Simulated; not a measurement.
## Electronic structure of H4O4Si···HCl in real space

Input file:

```
crystal:
  periodic: [false, false, false]
  atoms:
    - { symbol: Si, position_ang: [0.42159, 0.270516, -0.226792] }
    - { symbol: Cl, position_ang: [-1.237165, 0.206019, 2.675846] }
    - { symbol: O, position_ang: [1.417773, 0.053589, -1.554049] }
    - { symbol: H, position_ang: [1.470264, -0.877173, -1.839833] }
    - { symbol: O, position_ang: [-0.889448, 1.247304, -0.526529] }
    - { symbol: H, position_ang: [-1.628123, 0.807689, -0.983586] }
    - { symbol: O, position_ang: [0.025387, -1.282371, 0.238377] }
    - { symbol: H, position_ang: [-0.472471, -1.302566, 1.081874] }
    - { symbol: O, position_ang: [1.289447, 1.167967, 0.897123] }
    - { symbol: H, position_ang: [2.252363, 1.040826, 0.821814] }
    - { symbol: H, position_ang: [-0.139717, 0.9674, 2.554157] }
basis:
  gaussian: { orbitals: def2-SVP }
hamiltonian:
  xc: blyp
  dispersion: d4
relax:
  f_tol: 0.03
  max_steps: 50
output:
  orbitals: {}
```

Launched as:

```sh
dft run input.yaml --threads 4 --pin off --max-ram 5120MiB --backend cpu --events-out ev --progress --plain --runs-dir out
```

The fields are those of the run's last geometry, not of the input's.

The calculation used an electronic-structure code, RKS BLYP-D4/def2-SVP.

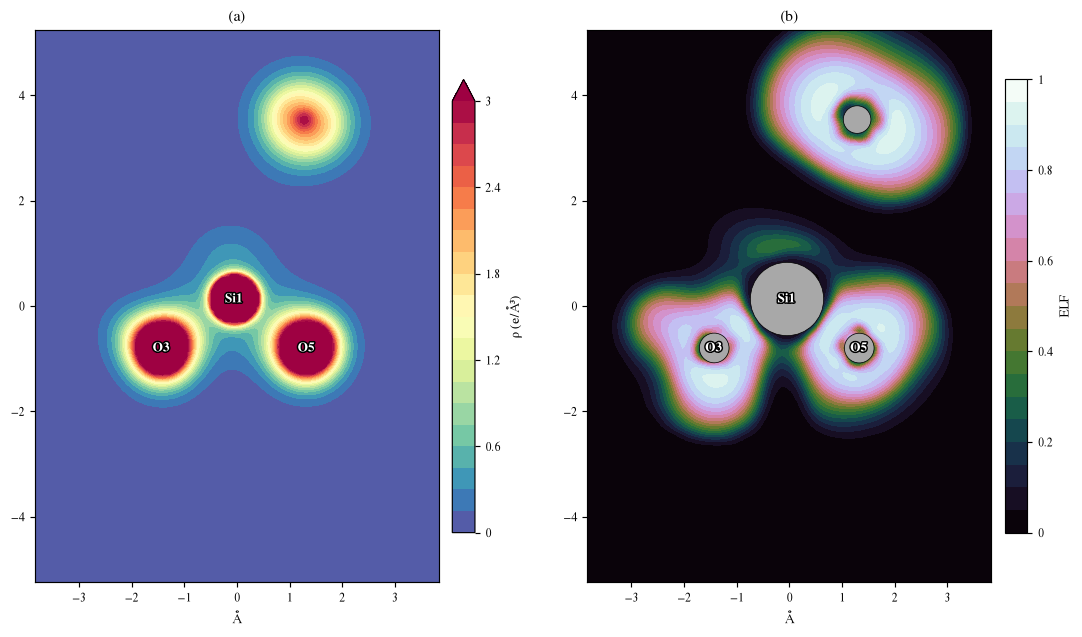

Figure 1. (a) electron density; (b) ELF on the plane of atoms O3, Si1 and O5. Grey discs cover the atomic cores in the ELF map.

> Describe what can be read from this map.

The section cuts through Si and O sites.
Si–O (1.66 Å): ρ at the midpoint is about 1.1 e/Å³; the ELF peaks at about 0.90 between the atoms (a polar covalent bond).
The ELF also peaks beside O3, O5 and Cl2, away from the bonds: lone-pair regions.

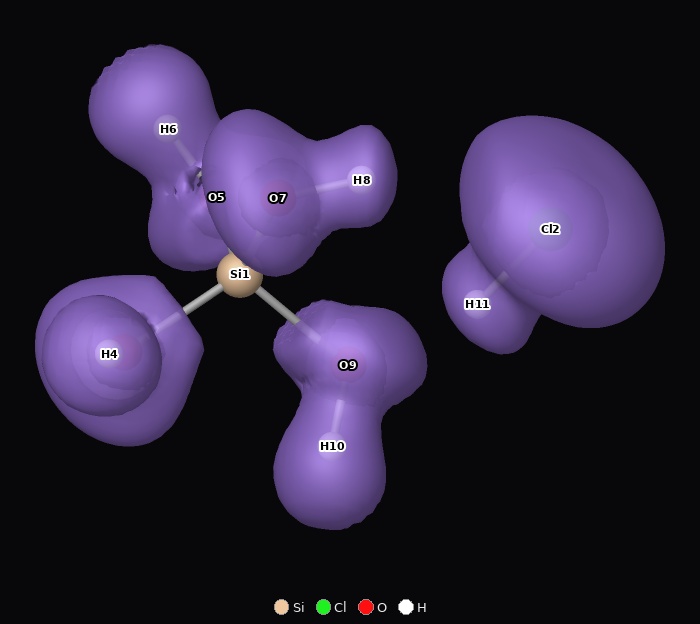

Figure 2. Isosurface of the ELF at 0.75 (purple), seen at an oblique angle. Only the valence region is drawn (cores and ρ < 0.01 e/Å³ removed).

> Describe the localisation domains.

At this value the surface marks out one joined region spread over several atoms (Cl, H), in which their bonds and any lone pairs are merged and four joined regions spread over several atoms (H, O), in which their bonds and any lone pairs are merged. Profiles from the grid: O9···H11 (1.73 Å): the ELF dips to about 0.20 between them.

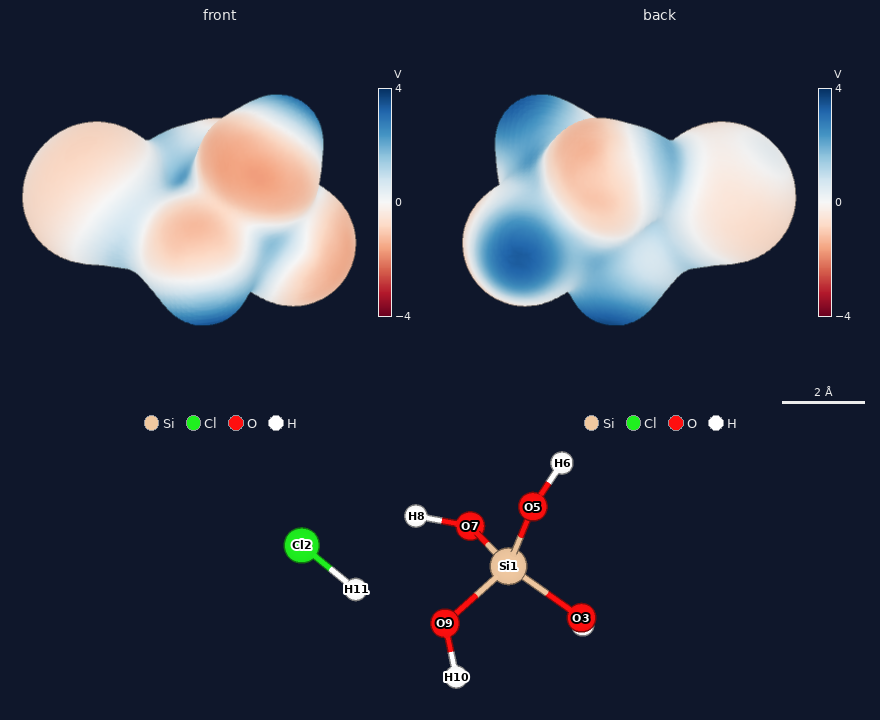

Figure 3. The electrostatic potential painted on the density surface at 0.004 e/bohr³, seen from the front and from behind; the colour scale runs from red (negative) to blue (positive). The bare structure is drawn below in the same view.

> Where is the surface potential most negative and most positive?

The most negative region (about −1.6 V) lies over O5, the most positive (about +3.5 V) over H10. O5 is a likely acceptor of a hydrogen bond.

A run of the BLYP-D4/def2-SVP relaxation behind this (11 atoms in its input) took 16 s of wall time on 4 threads of Arm Neoverse V2, with a peak memory of 0.17 GiB. The host was shared with other jobs. The program was a development build.
